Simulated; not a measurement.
# 1T-CaCl2 monolayer in a perpendicular field, part 2 of 3

Aim: how the 1T-CaCl2 monolayer screens a field along its normal, and what the field does to its bands. A positive field points along +c.

Plane-wave DFT, PBE-D3(BJ), built-in PAW (the session's first sound run).

So far. Step 2 (Relaxing the slab): The lattice constant a goes from 3.762 to 4.070 Å.

**3. Atoms held, field 0**

A sawtooth potential applies the field, turning back in the middle of the vacuum. With the dipole correction the typed value is the field outside the slab. The induced dipole is small, so the SCF threshold is tight.

The cell differs from the one that the last finished run ended in (c 30.295 → 20.840 Å).

Contents of input.yaml:

```yaml
crystal:
  lattice:
    - [4.0700978654, 0.0, 0.0]
    - [-2.0350489327, 3.5248081474, 0.0]
    - [0.0, 0.0, 20.8395368108]
  atoms:
    - { symbol: Cl, position: [0.6666666667, 0.3333333333, 0.431871403] }
    - { symbol: Ca, position: [0.0, 0.0, 0.5] }
    - { symbol: Cl, position: [0.3333333333, 0.6666666667, 0.568128597] }
kpoints:
  mp_grid: { grid: [12, 12, 1] }
  band_path:
    path: [[0, 0, 0], [0.5, 0, 0], [0.33333333, 0.33333333, 0], [0, 0, 0]]
    npoints: 16
hamiltonian:
  xc: pbe
  dispersion: d3bj
scf:
  occupations: { method: fermi_dirac, width: 0.05 }
  convergence: { dr2_threshold: 1.0e-10 }
efield:
  axis: 3
  dipole_correction: true
  ramp_position: 0.97
  ramp_width: 0.06
  amplitude: 0
output:
  dos: { projected: true, e_range: [-6, 5] }
  bader: true
  write_potential: true
  write_density: true
  volumetric_format: npy
  elf: true
```

Run with:

```bash
> dft run input.yaml --threads 2 --pin off --max-ram 3072MiB --backend cpu --events-out ev --progress --plain --runs-dir out
```

Numbers of over 12 decimals in the logs are rounded to 6 here.

What it wrote:

```text
[...]
Crystal: 3 atoms, lattice volume = 298.971 Å³
Basis set: ecut = 420 eV, 5841 PW (Γ)
Bands: 16, of which v1, the nominal top of the filled ones, is band 12 counted from 1 (11 counted from 0)
Symmetry: 6 space group operations
k-points: 19 of 144 (time reversal used)
[...]
SCF iter   1: F=—  HF=-3983.504266 eV  |F-HF|=—  |Δ(HF+E_count)|=         —  Δρ=4.09e-4  dr2=2.96e-3  ethr=1.77e-3  p=0.000 e·Å  D=2.34e-15 V/Å  ΔV_dip=-0.00 eV  dr2_dipole=1.89e-8  V_vac-E_F(+/−)=5.16/5.16 eV  ⟨swp⟩=13.9  Hψ=2872  notcnv=0
efield: sawtooth ramp at fractional position 0.9700 (set: `efield.ramp_position`, or a place that a band, a saddle search or an elastic batch's reference lends), width 0.0600; the density the first Hamiltonian is built on has a dipole p = 0.000 e·Å; the dipole correction subtracts the counter field D = 2.34e-15 V/Å, which shifts the + side's vacuum level by -0.00 eV against the − side's; the planar-averaged density in the ramp window peaks in size at 1.9e-7 e/Å³
[...]
SCF iter   2: F=—  HF=-3983.506519 eV  |F-HF|=—  |Δ(HF+E_count)|=   2.25e-3  Δρ=6.07e-4  dr2=3.23e-3  ethr=1.23e-5  p=-0.000 e·Å  D=-7.55e-5 V/Å  ΔV_dip=0.00 eV  dr2_dipole=5.81e-8  V_vac-E_F(+/−)=5.28/5.28 eV  ⟨swp⟩=2.2  Hψ=738  notcnv=0
[...]
SCF iter  10: F=-3983.505884 eV  HF=-3983.505884 eV  |F-HF|=5.73e-11  |Δ(HF+E_count)|=   2.11e-9  Δρ=9.82e-8  dr2=8.00e-11  ethr=1.00e-12  p=-0.000 e·Å  D=-1.65e-7 V/Å  ΔV_dip=0.00 eV  dr2_dipole=1.77e-13  V_vac-E_F(+/−)=5.28/5.28 eV  ⟨swp⟩=2.8  Hψ=1076  notcnv=0
SCF 1 converged in 10 iterations: F = -3983.505884 eV  dr2 = 8.00e-11
[...]
NSCF: frozen V_eff on 49 k-points
efield: sawtooth ramp at fractional position 0.9700 (kept from the solve that this one continues, or follows in the run), width 0.0600; the density the first Hamiltonian is built on has a dipole p = -0.000 e·Å; the dipole correction subtracts the counter field D = -1.65e-7 V/Å, which shifts the + side's vacuum level by +0.00 eV against the − side's; the planar-averaged density in the ramp window peaks in size at 1.5e-7 e/Å³
[...]
SCF converged after 10 iterations
Free energy (F): -3983.505884 eV
[...]
Internal energy: -3983.505884 eV  (E = F + TS)
E sigma→0 (E₀):  -3983.505884 eV
Fermi energy:    -2.586784 eV
Dipole field:    D = 0.000000 V/Å  (p = 0.000000 e·Å, saw-weighted, corrected)
Work function:   Φ+ = 5.2832 eV   Φ− = 5.2832 eV
Levels:          The Fermi level and band energies are counted from a zero that moves with the ramp; work functions are not
[...]
--- Band table (eV; the first three rows and the last of 19) ---
  k-point 0: bands = [... 8 lower, -6.3877, -5.6453, -5.6087, -5.6087, 0.6847, 0.9912, 0.9912, 1.5854]
  k-point 1: bands = [... 8 lower, -6.3804, -5.7212, -5.6407, -5.5969, 0.8224, 0.9552, 1.0671, 1.5948]
  k-point 2: bands = [... 8 lower, -6.3596, -5.9838, -5.7268, -5.5321, 0.7335, 1.2748, 1.3120, 1.6209]
  k-point 18: bands = [... 8 lower, -6.8427, -6.1589, -5.9755, -5.9755, 1.2503, 1.4459, 1.4459, 2.6684]
--- Bader charges: 3 sites ---
  site symbol  charge [e]  shift [e]
     0     Cl     -0.7784     0.0000
     1     Ca      1.5568     0.0001
     2     Cl     -0.7784     0.0000
  estimated error of the sums over rays = 3.6e-4 e
```

The job ended after 18 s (2 threads of Arm Neoverse V1, shared host; peak memory 0.47 GiB; 35 s of CPU time).

In the SCF lines HF is the Harris–Foulkes energy and dr2 the Hartree energy of the density residual, in eV; the loop may stop once dr2 is under the threshold and the program's other checks hold. Hψ counts applications of the Hamiltonian.

This step gave:

```yaml
dipole_along_the_normal: 4.92e-7 e·Å
gap_along_the_path: 5.793 eV
smallest_direct_gap_along_the_path: 6.054 eV
ionisation_energy_upper_face: 8.217 eV
electron_affinity_upper_face: 2.424 eV
gap_the_smaller_of_path_and_mesh: 5.793 eV
```

Running mean over a fixed 2.7 Å (it still follows the layers) of the planar mean; the ramp of the sawtooth is left out. The electron's electrostatic potential energy less the Fermi level by z:

```
z (Å)  electron's electrostatic potential energy less the Fermi level (eV)
    4                                                                 5.28
    6                                                                 5.27
    8                                                                 1.74
   10                                                                -4.95
   12                                                                -1.27
   14                                                                 5.02
   16                                                                 5.28
```

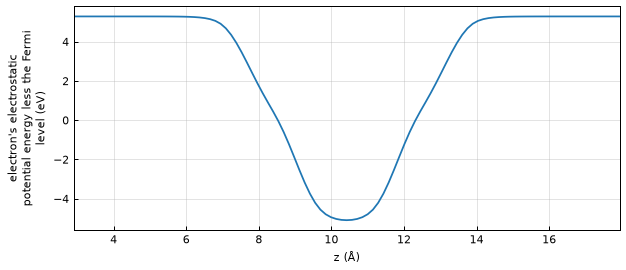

Electron's electrostatic potential energy less the Fermi level, plotted against z.

The density of states has structure finer than the step of the table below, so its rows give means over 0.5 eV, whole bins alone (the curve runs from -6 to 3.87 eV). Peaks (eV: height): -4.37: 12.2, -4.24: 40.6, -3.77: 18.8, -3.60: 16.2, -3.46: 13.8, -2.94: 13.3, 3.37: 6.35.

The density of states by energy, zero at the Fermi level of the run, which the smearing sets inside the gap; means over each step:

```
energy (eV)  density of states (states/eV a cell)
       -5.5                                     0
       -5.0                                0.0920
       -4.5                                  4.40
       -4.0                                  6.05
       -3.5                                  8.59
       -3.0                                  4.27
       -2.5                                     0
       -2.0                                     0
       -1.5                                     0
       -1.0                                     0
       -0.5                                     0
        0.0                                     0
        0.5                                     0
        1.0                                     0
        1.5                                     0
        2.0                                     0
        2.5                                     0
        3.0                                  1.82
        3.5                                  2.88
```

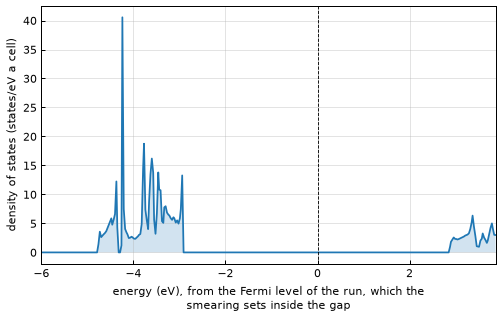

Density of states against energy.

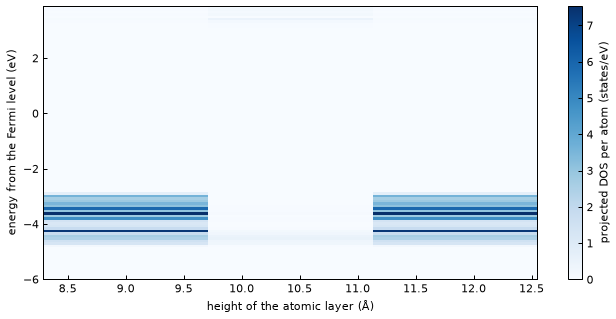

Projected DOS per atom over height of the atomic layer and energy from the Fermi level. Layers: Cl Ca Cl from below.

Electronic bands along the path, in eV, zero at the Fermi level of the run, which the smearing sets inside the gap:

```
point  band 9  band 10  band 11  band 12  band 13  band 14  band 15  band 16
    Γ   -3.80    -3.06    -3.02    -3.02     3.27     3.58     3.58     4.17
    M   -3.61    -3.54    -3.39    -3.34     2.86     4.45     4.74     5.34
    K   -4.26    -3.57    -3.39    -3.39     3.84     4.03     4.03     5.26
    Γ   -3.80    -3.06    -3.02    -3.02     3.27     3.58     3.58     4.17
```

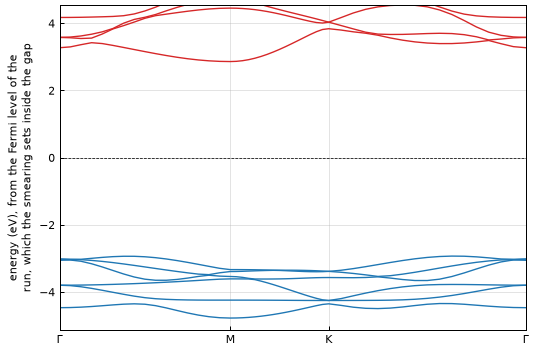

Electronic bands along the path; lines of filled and empty bands in two colours.

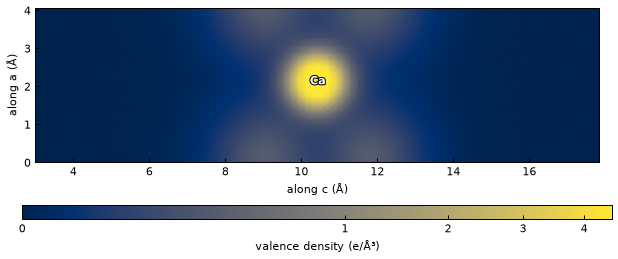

Valence density in the ca plane at fractional y = 0.000, with atoms of Ca within 0.2 Å of it. It is the smooth field of the valence electrons, not physical close to the nuclei. The map starts off the cell's origin, so that atoms lie inside it. The colour scale is stretched toward low values. The far vacuum is left out of the map.

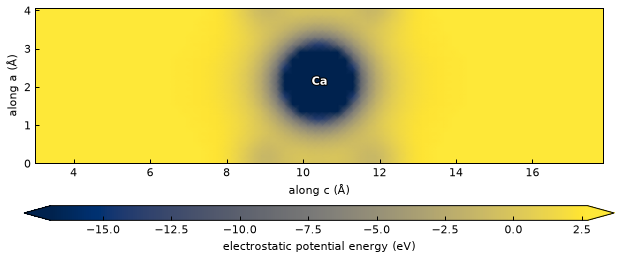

Electrostatic potential energy in the ca plane at fractional y = 0.000, with atoms of Ca within 0.2 Å of it. With pseudopotentials it is smooth inside the atoms' cores, unlike the true potential. The map starts off the cell's origin, so that atoms lie inside it. The far vacuum is left out of the map.

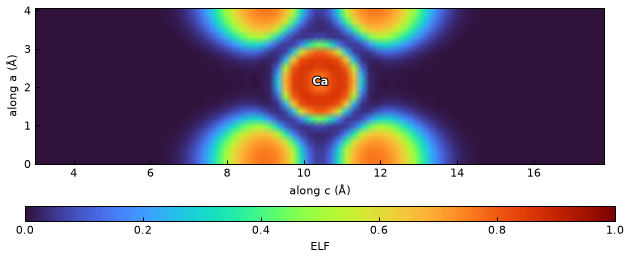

ELF in the ca plane at fractional y = 0.000, with atoms of Ca within 0.2 Å of it. It is the smooth field of the valence electrons, not physical close to the nuclei. The map starts off the cell's origin, so that atoms lie inside it. The far vacuum is left out of the map.

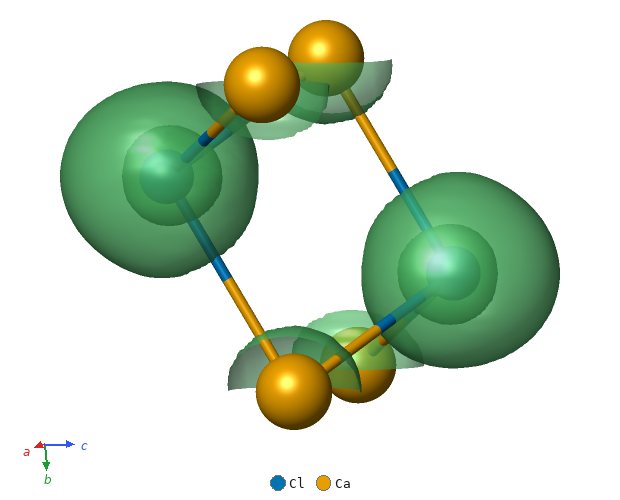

Surface of ELF = 0.82.

The gap is 5.79 eV, with the valence edge 8.22 eV and the conduction edge 2.42 eV under the upper vacuum level.

**4. Atoms held, field 0.05 V/Å**

input.yaml, as its differences from that of step 3:

```diff
@@ -25,6 +25,4 @@
   ramp_width: 0.06
-  amplitude: 0
+  amplitude: 0.05
 output:
-  dos: { projected: true, e_range: [-6, 5] }
-  bader: true
   write_potential: true
@@ -32,2 +30 @@
   volumetric_format: npy
-  elf: true
```

What it wrote:

```text
[...]
Crystal: 3 atoms, lattice volume = 298.971 Å³
Basis set: ecut = 420 eV, 5841 PW (Γ)
Bands: 16, of which v1, the nominal top of the filled ones, is band 12 counted from 1 (11 counted from 0)
Symmetry: 6 space group operations
k-points: 19 of 144 (time reversal used)
[...]
--- Band table (eV; the first three rows and the last of 19) ---
  k-point 0: bands = [... 8 lower, -6.3883, -5.6451, -5.6083, -5.6083, 0.6828, 0.9912, 0.9912, 1.5812]
  k-point 1: bands = [... 8 lower, -6.3810, -5.7208, -5.6403, -5.5966, 0.8207, 0.9546, 1.0671, 1.5903]
  k-point 2: bands = [... 8 lower, -6.3602, -5.9833, -5.7263, -5.5319, 0.7333, 1.2748, 1.3095, 1.6163]
  k-point 18: bands = [... 8 lower, -6.8301, -6.1585, -5.9897, -5.9610, 1.2502, 1.4446, 1.4470, 2.6664]
[key lines of the parts left out:]
SCF converged after 10 iterations
Free energy (F): -3983.506244 eV
Fermi energy:    -2.586726 eV
Dipole field:    D = 0.008702 V/Å  (p = 0.014378 e·Å, saw-weighted, corrected)
```

Elapsed: 11 s, on 2 threads; peak memory 0.44 GiB.

The dipole is 0.0144 e·Å, and the gap 5.793 eV.

**5. Single point, field -0.05 V/Å**

input.yaml, as its differences from that of step 4:

```diff
@@ -25,3 +25,3 @@
   ramp_width: 0.06
-  amplitude: 0.05
+  amplitude: -0.05
 output:
```

What it wrote:

```text
[...]
Crystal: 3 atoms, lattice volume = 298.971 Å³
Basis set: ecut = 420 eV, 5841 PW (Γ)
Bands: 16, of which v1, the nominal top of the filled ones, is band 12 counted from 1 (11 counted from 0)
Symmetry: 6 space group operations
k-points: 19 of 144 (time reversal used)
[...]
--- Band table (eV; the first three rows and the last of 19) ---
  k-point 0: bands = [... 8 lower, -6.3883, -5.6451, -5.6083, -5.6083, 0.6828, 0.9912, 0.9912, 1.5812]
  k-point 1: bands = [... 8 lower, -6.3810, -5.7208, -5.6403, -5.5966, 0.8207, 0.9546, 1.0671, 1.5903]
  k-point 2: bands = [... 8 lower, -6.3602, -5.9833, -5.7263, -5.5319, 0.7333, 1.2748, 1.3095, 1.6163]
  k-point 18: bands = [... 8 lower, -6.8301, -6.1585, -5.9897, -5.9610, 1.2502, 1.4446, 1.4470, 2.6664]
[key lines of the parts left out:]
SCF converged after 10 iterations
Free energy (F): -3983.506244 eV
Fermi energy:    -2.586726 eV
Dipole field:    D = -0.008702 V/Å  (p = -0.014377 e·Å, saw-weighted, corrected)
```

Run time: 11 s. Hardware: 2 threads; peak memory 0.44 GiB; 21 s of CPU time.

The dipole is -0.0144 e·Å, and the gap 5.793 eV.

**6. Single point, field 0.1 V/Å**

input.yaml, as its differences from that of step 5:

```diff
@@ -25,3 +25,3 @@
   ramp_width: 0.06
-  amplitude: -0.05
+  amplitude: 0.1
 output:
```

What it wrote:

```text
[...]
Crystal: 3 atoms, lattice volume = 298.971 Å³
Basis set: ecut = 420 eV, 5841 PW (Γ)
Bands: 16, of which v1, the nominal top of the filled ones, is band 12 counted from 1 (11 counted from 0)
Symmetry: 6 space group operations
k-points: 19 of 144 (time reversal used)
[...]
--- Band table (eV; the first three rows and the last of 19) ---
  k-point 0: bands = [... 8 lower, -6.3899, -5.6445, -5.6072, -5.6072, 0.6771, 0.9909, 0.9909, 1.5676]
  k-point 1: bands = [... 8 lower, -6.3827, -5.7198, -5.6391, -5.5959, 0.8157, 0.9529, 1.0668, 1.5764]
  k-point 2: bands = [... 8 lower, -6.3622, -5.9818, -5.7249, -5.5313, 0.7327, 1.2745, 1.3018, 1.6033]
  k-point 18: bands = [... 8 lower, -6.8183, -6.1572, -6.0035, -5.9462, 1.2497, 1.4431, 1.4480, 2.6641]
[key lines of the parts left out:]
SCF converged after 11 iterations
Free energy (F): -3983.507322 eV
Fermi energy:    -2.586570 eV
Dipole field:    D = 0.017404 V/Å  (p = 0.028755 e·Å, saw-weighted, corrected)
```

It took 11 s on 2 threads; peak memory 0.45 GiB.

The dipole is 0.0288 e·Å, and the gap 5.792 eV.

**7. Single point, field 0.2 V/Å**

input.yaml, as its differences from that of step 6:

```diff
@@ -25,3 +25,3 @@
   ramp_width: 0.06
-  amplitude: 0.1
+  amplitude: 0.2
 output:
```

What it wrote:

```text
[...]
Crystal: 3 atoms, lattice volume = 298.971 Å³
Basis set: ecut = 420 eV, 5841 PW (Γ)
Bands: 16, of which v1, the nominal top of the filled ones, is band 12 counted from 1 (11 counted from 0)
Symmetry: 6 space group operations
k-points: 19 of 144 (time reversal used)
[...]
--- Band table (eV; the first three rows and the last of 19) ---
  k-point 0: bands = [... 8 lower, -6.3964, -5.6420, -5.6028, -5.6028, 0.6526, 0.9900, 0.9900, 1.4968]
  k-point 1: bands = [... 8 lower, -6.3895, -5.7156, -5.6344, -5.5932, 0.7930, 0.9464, 1.0659, 1.5140]
  k-point 2: bands = [... 8 lower, -6.3700, -5.9758, -5.7192, -5.5290, 0.7299, 1.2661, 1.2736, 1.5585]
  k-point 18: bands = [... 8 lower, -6.7971, -6.1522, -6.0298, -5.9160, 1.2478, 1.4397, 1.4494, 2.6586]
[key lines of the parts left out:]
SCF converged after 11 iterations
Free energy (F): -3983.511636 eV
Fermi energy:    -2.585956 eV
Dipole field:    D = 0.034812 V/Å  (p = 0.057517 e·Å, saw-weighted, corrected)
```

The job ended after 11 s (2 threads; peak memory 0.44 GiB).

The dipole is 0.0575 e·Å, and the gap 5.788 eV.

**8. Single point, field 0.3 V/Å**

input.yaml, as its differences from that of step 7:

```diff
@@ -25,4 +25,6 @@
   ramp_width: 0.06
-  amplitude: 0.2
+  amplitude: 0.3
 output:
+  dos: { projected: true, e_range: [-6, 5] }
+  bader: true
   write_potential: true
@@ -30 +32,2 @@
   volumetric_format: npy
+  elf: true
```

What it wrote:

```text
[...]
Crystal: 3 atoms, lattice volume = 298.971 Å³
Basis set: ecut = 420 eV, 5841 PW (Γ)
Bands: 16, of which v1, the nominal top of the filled ones, is band 12 counted from 1 (11 counted from 0)
Symmetry: 6 space group operations
k-points: 19 of 144 (time reversal used)
[...]
k-point 2: bands = [... 8 lower, -6.3826, -5.9661, -5.7101, -5.5252, 0.7244, 1.1833, 1.2721, 1.4887]
  k-point 18: bands = [... 8 lower, -6.7795, -6.1441, -6.0538, -5.8851, 1.2446, 1.4356, 1.4501, 2.6517]
--- Bader charges: 3 sites ---
  site symbol  charge [e]  shift [e]
     0     Cl     -0.7863     0.0000
     1     Ca      1.5566     0.0001
     2     Cl     -0.7703     0.0000
  estimated error of the sums over rays = 3.5e-4 e
[key lines of the parts left out:]
SCF converged after 11 iterations
Free energy (F): -3983.518826 eV
Fermi energy:    -2.584954 eV
Dipole field:    D = 0.052228 V/Å  (p = 0.086291 e·Å, saw-weighted, corrected)
```

The job ended after 18 s (2 threads; peak memory 0.46 GiB).

The dipole is 0.0863 e·Å, and the gap 5.782 eV.

**9. Response, atoms held**

This step: plane-wave DFT, PBE-D3(BJ), built-in PAW; response to a field along the normal, atoms held.

The dipoles give the slope, and the difference of two potentials shows where the field is screened.

Numbers from this step:

* equivalent conductor thickness p/(ε₀AE): 3.627 Å
* distance between the outer atoms: 2.840 Å

Table of dipole of the cell by applied field:

```
applied field (V/Å)  dipole of the cell (e·Å)
             -0.050                   -0.0144
              0.000                    4.9e-7
              0.050                    0.0144
              0.100                    0.0288
              0.200                    0.0575
              0.300                    0.0863
```

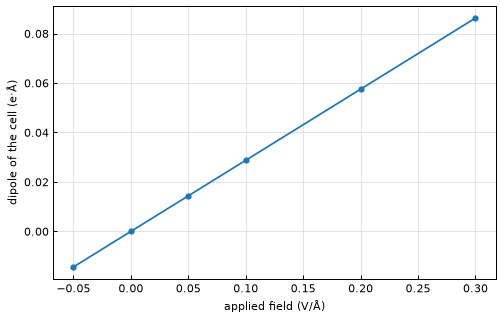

Dipole of the cell, plotted against applied field.

Local field over the applied field, running mean. From the potentials at -0.05 and 0.05 V/Å; running mean over 2.5 Å. Local field over applied field against z:

| z (Å) | local field over applied field |
| --- | --- |
| 5 | 0.999 |
| 6 | 0.986 |
| 7 | 0.883 |
| 8 | 0.610 |
| 9 | 0.362 |
| 10 | 0.290 |
| 11 | 0.293 |
| 12 | 0.391 |
| 13 | 0.658 |
| 14 | 0.913 |
| 15 | 0.990 |
| 16 | 0.999 |

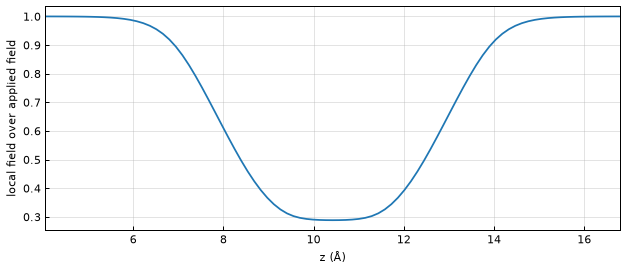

Local field over applied field, plotted against z.

Electrons, planar mean, per unit field. The induced electron density by z:

| z (Å) | induced electron density (e/Å³ per V/Å) |
| --- | --- |
| 5 | 4.0e-6 |
| 6 | 5.6e-5 |
| 7 | 6.0e-4 |
| 8 | 0.00314 |
| 9 | 5.4e-4 |
| 10 | -9.0e-4 |
| 11 | 0.00109 |
| 12 | -0.00107 |
| 13 | -0.00271 |
| 14 | -4.2e-4 |
| 15 | -3.7e-5 |
| 16 | -2.6e-6 |

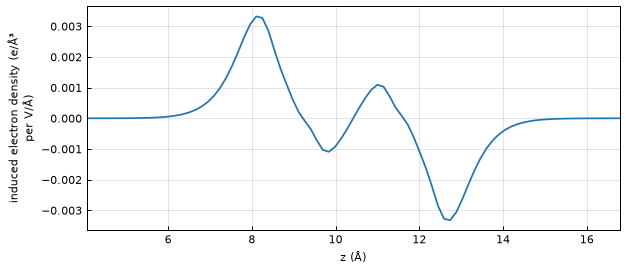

Induced electron density against z.

The smaller of the gaps on the path and on the k-mesh, counted as 0 under 0.03 eV; in a wide-gap layer a fall can come from a state in the tilted vacuum. The gap stays at 5.79 eV for applied field from -0.05 to 0.3 V/Å.

By hand: between -0.05 and 0.05 V/Å the dipole changes by 0.02875 e·Å, a slope of 0.2875 e·Å²/V. A perfect conductor of thickness t has p = ε₀AEt, so t = 180.95 × 0.2875 / 14.346 = 3.63 Å (e/ε₀ = 180.95 V·Å, A in Å²).

The induced dipole is that of a conductor 3.63 Å thick.

[end of part 2 of 3]

[Logs are printed without paths, hosts, clocks, repeated set-up lines and the standing remarks that a program may print on its own settings, such as how far it seeks lower states.]

[Hosts, paths, dates, database ids (printed as entryN), source tags and the programs' standing remarks are cut or masked in the printed files.]

[Maps of the electrostatic potential energy from the program leave out the sawtooth potential of an applied field or a dipole correction, so their vacuum need not be flat; planar profiles and work functions include it.]
